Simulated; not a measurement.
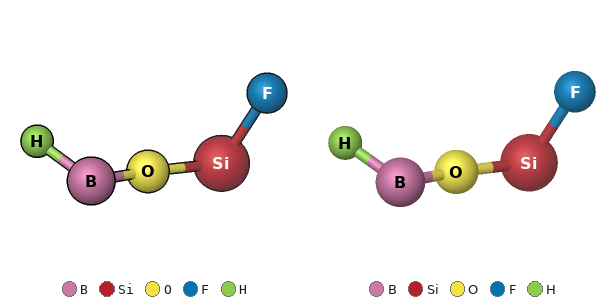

Figure made from data computed with an electronic-structure code.

Both panels show the same species.

Charge −1, singlet.

What does the picture show?

It has 5 atoms: 1 boron, 1 fluorine, 1 hydrogen, 1 oxygen and 1 silicon (BFHOSi⁻). This geometry has C1 symmetry. Coordination: 1 B bent; 1 Si bent; 1 O linear.

The PBE0-D4/def2-TZVPD run behind this (5 atoms in its input) needed 40 s on 2 threads of Arm Neoverse V1. The host was shared with other jobs. The program was a development build.
